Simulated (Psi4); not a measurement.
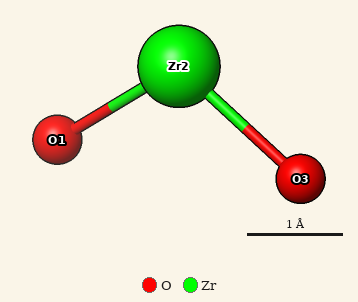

Figure 1. The structure as given in the input (ball-and-stick view, seen at a tilt; atoms are numbered from 1 in the order of the input). Sticks mark near contacts. Bond lengths as drawn: O–Zr 1.76 Å.

# Run report: ZrO2, single-point calculation

The run: single-point calculation of ZrO2, SMILES [O]=[Zr]=[O]. Method and program: HF/def2-TZVP, RHF, core potentials def2 (Psi4 1.11).

The geometry comes from this level: PBE0-D4/def2-TZVP.

Input (o2zr.py)
```python
import psi4

psi4.set_memory('1600 MB')
psi4.set_num_threads(1)
psi4.set_output_file('run.log', False)

mol = psi4.geometry("""
0 1
O      0.654500     1.252500     0.388400
Zr     0.348500    -0.481700     0.351800
O     -1.003000    -0.770800    -0.740100
symmetry c1
""")

psi4.set_options(dict(basis='def2-TZVP', scf_type='df', guess='core'))

energy_value = psi4.energy('hf')
print(f'total energy {energy_value:.8f} hartree = {energy_value * 27.211386:.5f} eV')
```

Run on 1 thread of Intel Xeon (Sapphire Rapids), 16 GiB of memory available, shared host.

Launched with:
```bash
python o2zr.py
```

The program's output
```
:19:52:25,72 INFO     [psi4.driver.task_planner:259] PLANNING Atomic:  keywords={'GUESS': 'CORE', 'SCF_TYPE': 'DF', 'function_kwargs': {}}
:19:52:25,75 INFO     [psi4.driver.driver:531] Compute energy(): method=hf, basis=def2-tzvp, molecule=default, nre=204.16821778161798

    h
    h
    h

    -----------------------------------------------------------------------

    Memory:     1.5 GiB
    Threads:    1
                ecpint, einsums, f̶o̶r̶t̶e̶, gauxc, gcp, g̶d̶m̶a̶, geometric, g̶p̶u̶_̶d̶f̶c̶c̶,
                i̶n̶t̶e̶g̶r̶a̶t̶o̶r̶x̶x̶, i̶p̶i̶, libefp, m̶d̶i̶, m̶p̶2̶d̶, m̶r̶c̶c̶, ooo,
                o̶p̶e̶n̶f̶e̶r̶m̶i̶o̶n̶p̶s̶i̶4̶, pcmsolver, p̶s̶i̶4̶f̶o̶c̶k̶c̶i̶, p̶s̶i̶x̶a̶s̶,
                p̶y̶e̶i̶n̶s̶u̶m̶s̶, r̶e̶s̶p̶, s̶i̶m̶i̶n̶t̶, s̶n̶s̶m̶p̶2̶,
                v̶2̶r̶d̶m̶_̶c̶a̶s̶s̶c̶f̶

   => Loading Basis Set <=

    Name: DEF2-TZVP
    Role: ORBITAL
    Keyword: BASIS

    !!!  WARNING: ECP capability is in beta. Please check occupations closely.  !!!

         ---------------------------------------------------------
                                   SCF
                              RHF Reference
                        1 Threads,   1525 MiB Core
         ---------------------------------------------------------

  ==> Geometry <==

    Molecular point group: c1
    Full point group: Cs

    Geometry (in Angstrom), charge = 0, multiplicity = 1:

       Center              X                  Y                   Z               Mass
    ------------   -----------------  -----------------  -----------------  -----------------
         O            0.452409087832     1.551807527452     0.000000000000    15.994914619570
         ZR           0.194059341371    -0.190512939197    -0.000000000000    89.904697700000
         O           -1.543183676930    -0.480966662475     0.000000000000    15.994914619570

  Running in c1 symmetry.

  Rotational constants: A =      0.66539  B =      0.25976  C =      0.18683 [cm^-1]
  Rotational constants: A =  19948.01286  B =   7787.53871  C =   5600.96748 [MHz]
  Nuclear repulsion =   69.572827701783453

  Charge       = 0
  Multiplicity = 1
  Electrons    = 28
  Nalpha       = 14
  Nbeta        = 14

  ==> Algorithm <==

  SCF Algorithm Type is DF.
  DIIS enabled.
  MOM disabled.
  Fractional occupation disabled.
  Guess Type is CORE.
  Energy threshold   = 1.00e-06
  Density threshold  = 1.00e-06
  Integral threshold = 1.00e-12

  ==> Primary Basis <==

  Basis Set: DEF2-TZVP
    Blend: DEF2-TZVP
    Number of shells: 36
    Number of basis functions: 102
    Number of Cartesian functions: 118
    Spherical Harmonics?: true
    Max angular momentum: 3

  Core potential: DEF2-TZVP
    Number of shells: 4
    Number of ECP primitives: 14
    Number of ECP core electrons: 28
    Max angular momentum: 3

   => Loading Basis Set <=

    Name: (DEF2-TZVP AUX)
    Role: JKFIT
    Keyword: DF_BASIS_SCF

  ==> Integral Setup <==

  DFHelper Memory: AOs need 0.036 GiB; user supplied 1.118 GiB.
  SCF_SUBTYPE=INCORE selected. In-core MEM_DF algorithm will be used.
  Using in-core AOs.

  ==> MemDFJK: Density-Fitted J/K Matrices <==

    J tasked:                   Yes
    K tasked:                   Yes
    wK tasked:                   No
    Memory [MiB]:              1144
    Algorithm:                 Core
    Schwarz Cutoff:           1E-12
    Mask sparsity (%):       1.5955
    Fitting Condition:        1E-10

   => Auxiliary Basis Set <=

  Basis Set: (DEF2-TZVP AUX)
    Blend: DEF2-UNIVERSAL-JKFIT
    Number of shells: 99
    Number of basis functions: 409
    Number of Cartesian functions: 570
    Spherical Harmonics?: true
    Max angular momentum: 6

  Minimum eigenvalue in the overlap matrix is 3.7859792165E-03.
  Reciprocal condition number of the overlap matrix is 8.1788960591E-04.
    Using symmetric orthogonalization.

  ==> Pre-Iterations <==

  SCF Guess: Core (One-Electron) Hamiltonian.

   -------------------------------------------------------
    Irrep   Nso     Nmo     Nalpha   Nbeta   Ndocc  Nsocc
   -------------------------------------------------------
     A        102     102      14      14      14       0
   -------------------------------------------------------
    Total     102     102      14      14      14       0
   -------------------------------------------------------

  ==> Iterations <==

                           Total Energy        Delta E     RMS |[F,P]|

   @DF-RHF iter   1:  -169.82914982957342   -1.69829e+02   9.41279e-02 DIIS/ADIIS
   @DF-RHF iter   2:  -161.74523279889874    8.08392e+00   4.66821e-02 DIIS/ADIIS
   @DF-RHF iter   3:  -191.04298304802620   -2.92978e+01   3.45287e-02 DIIS/ADIIS
   @DF-RHF iter   4:  -195.59498198252430   -4.55200e+00   1.18001e-02 DIIS/ADIIS
   @DF-RHF iter   5:  -196.29985499409719   -7.04873e-01   2.80148e-03 DIIS/ADIIS
   @DF-RHF iter   6:  -196.32385260535281   -2.39976e-02   5.31061e-04 DIIS/ADIIS
   @DF-RHF iter   7:  -196.32513587359088   -1.28327e-03   3.87204e-04 DIIS/ADIIS
   @DF-RHF iter   8:  -196.32588576730680   -7.49894e-04   5.42883e-05 DIIS
   @DF-RHF iter   9:  -196.32593373341561   -4.79661e-05   2.59452e-05 DIIS
   @DF-RHF iter  10:  -196.32594631879743   -1.25854e-05   6.22984e-06 DIIS
   @DF-RHF iter  11:  -196.32594698376070   -6.64963e-07   2.17804e-06 DIIS
   @DF-RHF iter  12:  -196.32594703149815   -4.77374e-08   7.49681e-07 DIIS
  Energy and wave function converged.

  ==> Post-Iterations <==

    Orbital Energies [Eh]
    ---------------------

    Doubly Occupied:

       1A    -20.477838     2A    -20.477808     3A     -2.548551
       4A     -1.583710     5A     -1.562879     6A     -1.531900
       7A     -1.116887     8A     -1.095959     9A     -0.478693
      10A     -0.457105    11A     -0.431472    12A     -0.411292
      13A     -0.404732    14A     -0.383781

    Virtual:

      15A     -0.043466    16A      0.014002    17A      0.044086
      18A      0.057587    19A      0.112346    20A      0.117040
      21A      0.124213    22A      0.147676    23A      0.153445
      24A      0.218622    25A      0.242062    26A      0.243872
      27A      0.245674    28A      0.248274    29A      0.287324
      30A      0.294922    31A      0.368144    32A      0.403867
      33A      0.707481    34A      0.730989    35A      0.779330
      36A      0.781673    37A      0.789116    38A      0.833432
      39A      0.967597    40A      0.975023    41A      0.993524
      42A      1.001101    43A      1.006019    44A      1.015882
      45A      1.029553    46A      1.055193    47A      1.110614
      48A      1.120192    49A      1.150055    50A      1.161104
      51A      1.161682    52A      1.196805    53A      1.237394
      54A      1.286068    55A      1.803164    56A      1.822933
      57A      1.849202    58A      1.888718    59A      1.921391
      60A      1.947049    61A      2.243674    62A      2.268659
      63A      2.307237    64A      2.319282    65A      2.516241
      66A      2.545888    67A      3.167631    68A      3.172742
      69A      3.190073    70A      3.239430    71A      3.402606
      72A      3.435779    73A      3.856114    74A      3.918167
      75A      5.634252    76A      5.641827    77A      5.650875
      78A      5.654813    79A      5.656289    80A      5.658304
      81A      5.659225    82A      5.682204    83A      5.691972
      84A      5.707840    85A      5.713358    86A      5.720432
      87A      5.787436    88A      5.791159    89A      6.820662
      90A      6.842611    91A      6.850908    92A      6.866572
      93A      7.061444    94A      7.079845    95A      7.081417
      96A      7.147122    97A      7.288804    98A      7.342195
      99A     20.652030   100A     45.028067   101A     45.047810
     102A     72.794972

    Final Occupation by Irrep:
              A
    DOCC [    14 ]
    NA   [    14 ]
    NB   [    14 ]

  @DF-RHF Final Energy:  -196.32594703149815

   => Energetics <=

    Nuclear Repulsion Energy =             69.5728277017834529
    One-Electron Energy =                -425.8725515586532993
    Two-Electron Energy =                 159.9737768253716865
    Total Energy =                       -196.3259470314981456

Computation Completed

Properties will be evaluated at   0.000000,   0.000000,   0.000000 [a0]

Properties computed using the SCF density matrix

 Multipole Moments:

 ------------------------------------------------------------------------------------
     Multipole            Electronic (a.u.)      Nuclear  (a.u.)        Total (a.u.)
 ------------------------------------------------------------------------------------

 L = 1.  Multiply by 2.5417464519 to convert [e a0] to [Debye]
 Dipole X            :         14.7487816          -12.0894938            2.6592878
 Dipole Y            :        -14.4792290           11.8685603           -2.6106686
 Dipole Z            :         -0.0000000            0.0000000           -0.0000000
 Magnitude           :                                                    3.7265805

 ------------------------------------------------------------------------------------

	total time  =          1 seconds =       0.02 minutes
```

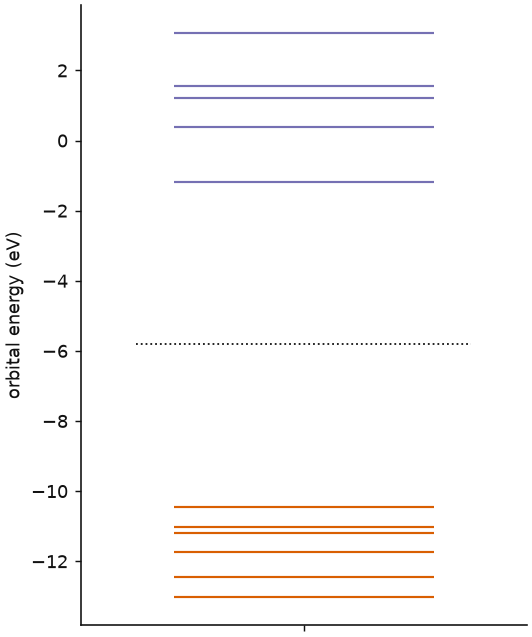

Figure 2. Orbital energies near the frontier; the dotted line parts filled from empty levels, and levels within 0.02 eV of each other stand side by side. Highest filled −10.44 eV, lowest empty −1.18 eV, 9.26 eV apart.

Results in brief

```json
{"quantity": "outcome", "value": "converged"}
{"quantity": "total energy", "value": "−196.325947 hartree"}
{"quantity": "basis functions", "value": "102"}
{"quantity": "HOMO", "value": "−10.44 eV"}
{"quantity": "LUMO", "value": "−1.18 eV"}
{"quantity": "dipole moment", "value": "9.47 D"}
{"quantity": "wall time", "value": "2.3 s"}
{"quantity": "peak memory", "value": "0.22 GiB"}
```
